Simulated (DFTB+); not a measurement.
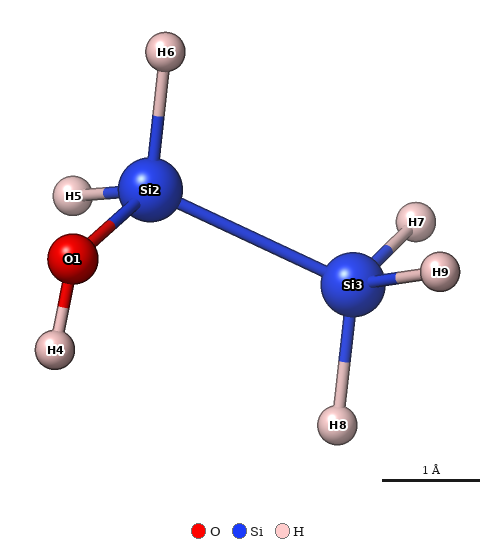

**Figure 1.** The input geometry (ball-and-stick view, seen at a tilt; atoms are numbered from 1 in the order of the input).

Single-point calculation of Si₂H₆O

- system: Si₂H₆O, SMILES O[SiH2][SiH3]
- method: GFN2-xTB, R-SCC, dispersion built in (DFTB+ 25.1)

The geometry comes from this level: PBE0-D4/def2-TZVP.

**Input file (dftb_in.hsd)**
```
Geometry = GenFormat {
  <<< "start.gen"
}
Hamiltonian = xTB {
  Method = "GFN2-xTB"
  Charge = 0
  Filling = Fermi {
    Temperature [K] = 1000
  }
}
Options = {
  WriteResultsTag = Yes
}
InputVersion = 25.1
```

**File start.gen**
```
9 C
O Si H
   1  1     -1.609000      1.039900     -0.762000
   2  2      0.004800      0.933100     -0.415900
   3  2      0.544200     -1.038400      0.738600
   4  3     -1.996600      0.341400     -1.290800
   5  3      0.830600      0.994500     -1.657800
   6  3      0.311400      2.125200      0.413000
   7  3      2.012900     -1.104800      0.974500
   8  3      0.146200     -2.228200     -0.066200
   9  3     -0.156000     -1.109100      2.049500
```

Machine: 1 thread of Intel Xeon (Granite Rapids), 160 GiB of memory available, shared host.

Launch command:
```bash
dftb+ > output.log
```

**The program's output**
```
|  DFTB+ development version (commit: a23bfb2)

Reading input file 'dftb_in.hsd'
Parser version: 14

--------------------------------------------------------------------------------

Processed input in HSD format written to 'dftb_pin.hsd'

Starting initialization...
--------------------------------------------------------------------------------
OpenMP threads:              1
Chosen random seed:          486133437
Current stacksize:           unlimited
Mode:                        Static calculation
Self consistent charges:     Yes
SCC-tolerance:                 0.100000E-04
Max. scc iterations:                    100
Shell resolved Hubbard:      Yes
Spin polarisation:           No
Nr. of up electrons:            10.000000
Nr. of down electrons:          10.000000
Periodic boundaries:         No
Electronic solver:           Relatively robust
Mixer:                       Broyden mixer
Mixing parameter:                  0.200000
Nr. of chrg. vec. in memory:            100
Max. SCC-cycles:                        100
tblite library version:      0.3.0
-> parametrization:          GFN2-xTB
-> repulsion:                Yes
-> dispersion:               Yes
-> halogen bonding:          No
-> electrostatics:           Yes
   -> isotropic:             Yes
   -> anisotropic:           Yes
   -> third-order:           Yes
Electronic temperature:              0.316682E-02 H      0.861734E-01 eV
Initial charges:             Set automatically (system chrg:   0.000E+00)
Included shells:             O:  s, p
                            Si:  s, p, d
                             H:  s
Extra options:
                             Mulliken analysis

--------------------------------------------------------------------------------

***  Geometry step: 0

 iSCC Total electronic   Diff electronic      SCC error
    1   -0.10530754E+02    0.00000000E+00    0.12059085E+01
    2   -0.10635854E+02   -0.10530754E+02    0.81714246E+00
    3   -0.10678781E+02   -0.10510049E+00    0.28202471E+00
    4   -0.10666480E+02   -0.42927043E-01    0.34353136E+00
    5   -0.10681449E+02    0.12300863E-01    0.63670803E-01
    6   -0.10680599E+02   -0.14968623E-01    0.30753022E-01
    7   -0.10680094E+02    0.84961603E-03    0.14643148E-01
    8   -0.10680103E+02    0.50544963E-03    0.20861628E-01
    9   -0.10680141E+02   -0.91098336E-05    0.36267194E-02
   10   -0.10680171E+02   -0.38140866E-04    0.21849474E-02
   11   -0.10680193E+02   -0.30418308E-04    0.87046569E-03
   12   -0.10680197E+02   -0.21690382E-04    0.18565873E-03
   13   -0.10680197E+02   -0.42539538E-05    0.62907271E-04
   14   -0.10680196E+02    0.74547725E-06    0.24566803E-04
   15   -0.10680196E+02    0.95858112E-06    0.25235177E-04
   16   -0.10680196E+02   -0.23023144E-06    0.15593809E-04
   17   -0.10680196E+02   -0.19627754E-07    0.25035921E-05

Total Energy:                      -10.6146582083 H         -288.8395 eV
Extrapolated to 0K:                -10.6146582083 H         -288.8395 eV
Total Mermin free energy:          -10.6146582083 H         -288.8395 eV
Force related energy:              -10.6146582083 H         -288.8395 eV

--------------------------------------------------------------------------------
--------------------------------------------------------------------------------
--------------------------------------------------------------------------------
Missing                                +       0.01 (100.0%)       0.01 (100.0%)
Total                                  =       0.01 (100.0%)       0.01 (100.0%)
--------------------------------------------------------------------------------
```

**File detailed.out**
```
Fermi distribution function

Calculation with static geometry

********************************************************************************
 iSCC Total electronic   Diff electronic      SCC error
   17   -0.10680196E+02   -0.19627754E-07    0.25035921E-05
********************************************************************************

 Total charge:    -0.00000000

 Atomic gross charges (e)
 Atom           Charge
    1      -0.48852530
    2       0.43294273
    3       0.36186320
    4       0.29087449
    5      -0.12150410
    6      -0.10673675
    7      -0.12989832
    8      -0.12295326
    9      -0.11606268

Nr. of electrons (up):     20.00000000
Atom populations (up)
 Atom       Population
    1       6.48852530
    2       3.56705727
    3       3.63813680
    4       0.70912551
    5       1.12150410
    6       1.10673675
    7       1.12989832
    8       1.12295326
    9       1.11606268

l-shell populations (up)
 Atom Sh.   l       Population
    1   1   0       1.71046013
    1   2   1       4.77806517
    2   1   0       1.35255148
    2   2   1       1.83800774
    2   3   2       0.37649804
    3   1   0       1.40929355
    3   2   1       2.03286215
    3   3   2       0.19598110
    4   1   0       0.70912551
    5   1   0       1.12150410
    6   1   0       1.10673675
    7   1   0       1.12989832
    8   1   0       1.12295326
    9   1   0       1.11606268

Orbital populations (up)
 Atom Sh.   l   m       Population  Label
    1   1   0   0       1.71046013  s
    1   2   1  -1       1.58999319  p_y
    1   2   1   0       1.68587475  p_z
    1   2   1   1       1.50219723  p_x
    2   1   0   0       1.35255148  s
    2   2   1  -1       0.72855492  p_y
    2   2   1   0       0.65442717  p_z
    2   2   1   1       0.45502565  p_x
    2   3   2  -2       0.03276393  d_xy
    2   3   2  -1       0.13658844  d_yz
    2   3   2   0       0.05563159  d_z2
    2   3   2   1       0.06868759  d_xz
    2   3   2   2       0.08282649  d_x2-y2
    3   1   0   0       1.40929355  s
    3   2   1  -1       0.73777744  p_y
    3   2   1   0       0.66246430  p_z
    3   2   1   1       0.63262042  p_x
    3   3   2  -2       0.04135660  d_xy
    3   3   2  -1       0.03957382  d_yz
    3   3   2   0       0.04536417  d_z2
    3   3   2   1       0.06089914  d_xz
    3   3   2   2       0.00878738  d_x2-y2
    4   1   0   0       0.70912551  s
    5   1   0   0       1.12150410  s
    6   1   0   0       1.10673675  s
    7   1   0   0       1.12989832  s
    8   1   0   0       1.12295326  s
    9   1   0   0       1.11606268  s

Fermi level:                        -0.2758596408 H           -7.5065 eV
Band energy:                       -10.4064198498 H         -283.1731 eV
TS:                                  0.0000000000 H            0.0000 eV
Band free energy (E-TS):           -10.4064198498 H         -283.1731 eV
Extrapolated E(0K):                -10.4064198498 H         -283.1731 eV
Input / Output electrons (q):     20.0000000000     20.0000000000

Energy H0:                         -10.7294451442 H         -291.9631 eV
Energy SCC:                          0.0492491975 H            1.3401 eV
Total Electronic energy:           -10.6801959467 H         -290.6229 eV
Repulsive energy:                    0.0704816341 H            1.9179 eV
Total energy:                      -10.6146582083 H         -288.8395 eV
Extrapolated to 0:                 -10.6146582083 H         -288.8395 eV
Total Mermin free energy:          -10.6146582083 H         -288.8395 eV
Force related energy:              -10.6146582083 H         -288.8395 eV

Non-constrained calculation

SCC converged

Dipole moment:   -0.11243243   -0.35049377   -0.32570303 au
Dipole moment:   -0.28577475   -0.89086637   -0.82785459 Debye
```

**File band.out**
```
 KPT            1  SPIN            1  KWEIGHT    1.0000000000000000
     1    -20.8721  2.00000
     2    -18.6917  2.00000
     3    -17.1453  2.00000
     4    -14.8406  2.00000
     5    -13.0404  2.00000
     6    -12.8758  2.00000
     7    -11.5733  2.00000
     8    -11.5132  2.00000
     9    -11.3195  2.00000
    10     -9.7147  2.00000
    11     -5.2984  0.00000
    12     -5.2533  0.00000
    13     -4.7765  0.00000
    14     -4.1231  0.00000
    15     -3.7977  0.00000
    16     -3.4997  0.00000
    17     -1.9800  0.00000
    18     -1.6264  0.00000
    19      0.1053  0.00000
    20      0.8160  0.00000
    21      3.7101  0.00000
    22      8.8382  0.00000
    23     16.5904  0.00000
    24     17.3742  0.00000
    25     17.9639  0.00000
    26     18.2667  0.00000
    27     19.4916  0.00000
    28     20.1666  0.00000
```

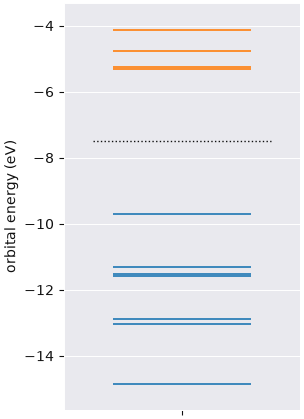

**Figure 2.** Orbital energies near the frontier; the dotted line parts filled from empty levels, and levels within 0.02 eV of each other stand side by side. Highest filled −9.71 eV, lowest empty −5.30 eV, 4.41 eV apart.

**Results in brief**

| quantity | value |
| --- | --- |
| outcome | converged |
| total energy | −10.614658 hartree |
| basis functions | 28 |
| HOMO | −9.71 eV |
| LUMO | −5.30 eV |
| dipole moment | 1.25 D |
| peak memory | 0.071 GiB |

**Remarks**

Settings chosen away from the usual ones: electronic_temperature.

Cost: the DFTB+ run behind this (9 atoms in its input) took 0.04 s of wall time on one thread of Intel Xeon 6975P-C (Granite Rapids). The machine was shared, so the time is rough.
